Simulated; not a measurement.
# Which axis? Three views of AgI

AgI, hexagonal, space group P6₃/mmc (No. 194); a = 4.419 Å and c = 6.411 Å. Cell and atoms were relaxed with PBEsol.

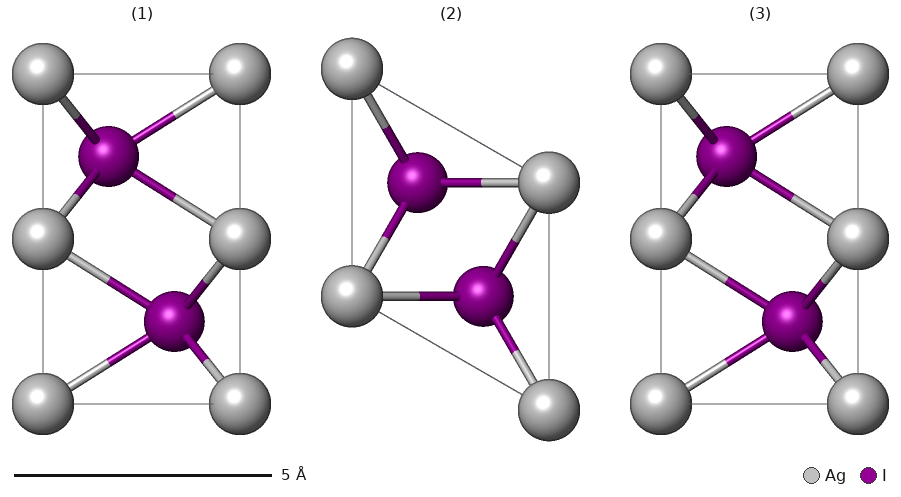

## Read from the plot

1. Which panel looks down c?

## Answers

1. Panel (2). Down c the outline of a hexagonal cell is a rhombus with angles of 60° and 120°, 4.42 Å on a side. The other two show rectangles of 3.83 by 6.41 Å, since a and b make an angle of 120° and so one of them is seen foreshortened.

Atoms that lie behind one another merge in such a view: the 14 balls drawn show at 8 places down a, 8 places down b and 6 places down c.

The structure was constructed for the calculation and doesn't come from an experiment.

Measured cost: 6.3 s on 4 threads of Arm Neoverse V2, shared host (cell relaxation, PBEsol, AgI, 4 atoms, k-mesh 6×6×4, cutoff 420 eV).
